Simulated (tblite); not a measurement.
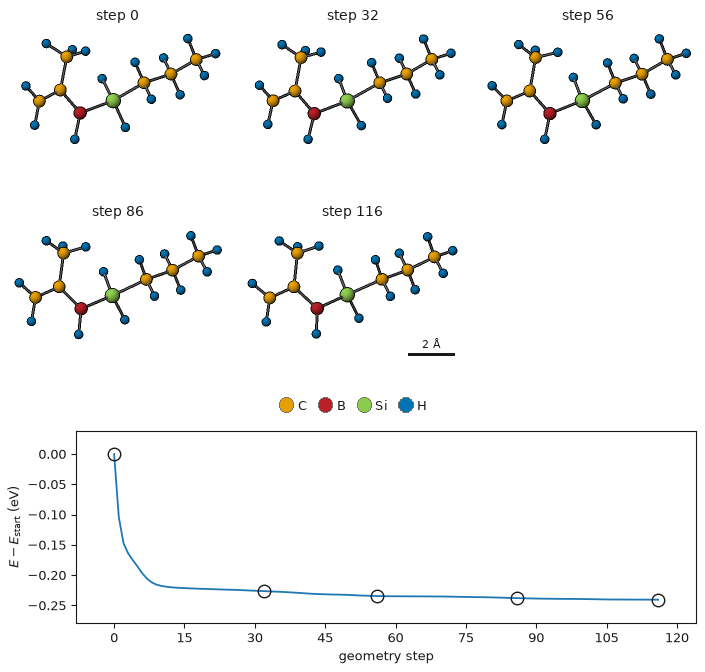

Frames of a relaxation of C$_{6}$H$_{15}$BSi, marked on the history of the run. The picture is a ball-and-stick view, seen at a tilt.

The calculation used tblite 0.8.0, GFN2-xTB geometry optimisation, gas phase. 

### What happens along the run?

An H atom moves most after the best rigid fit: 0.61 Å. Largest moves by element: H 0.61 Å, B 0.27 Å, C 0.23 Å, Si 0.14 Å. Near-neighbour distances that change, for instance: C–Si 1.868 → 1.919 Å, B–C 1.582 → 1.552 Å, C–H 1.117 → 1.089 Å, B–Si 1.940 → 1.959 Å. Among the angles between lasting bonds that change: B–Si–H 109.3° → 116.6°, H–Si–H 109.8° → 103.2°, B–Si–H 109.2° → 115.7°. Among other motions, groups turn about C–C by about 25°, B–Si by about 20°. The energy falls by 0.240 eV in 116 geometry steps. From step 0 to 32: an H atom moves most (0.13 Å), energy −0.226 eV. From step 32 to 56: an H atom moves most (0.23 Å), energy −0.008 eV. From step 56 to 86: an H atom moves most (0.26 Å), energy −0.004 eV. From step 86 to 116: an H atom moves most (0.19 Å), energy −0.003 eV.

```tsv
step	E − E(0), eV
0	0.0000
1	-0.1043
2	-0.1471
3	-0.1641
4	-0.1754
5	-0.1857
6	-0.1969
7	-0.2057
8	-0.2119
9	-0.2155
10	-0.2176
16	-0.2217
21	-0.2231
27	-0.2246
32	-0.2264
38	-0.2286
43	-0.2310
49	-0.2324
55	-0.2342
60	-0.2348
66	-0.2351
71	-0.2354
77	-0.2362
83	-0.2373
88	-0.2383
94	-0.2390
99	-0.2393
105	-0.2401
110	-0.2403
116	-0.2405
```

Time and hardware: the GFN2-xTB geometry optimisation behind this (23 atoms in its input) needed 1.7 s (wall time) on one thread of Arm Neoverse N1, with a peak memory of 0.18 GiB. The host was shared, so the time is rough.
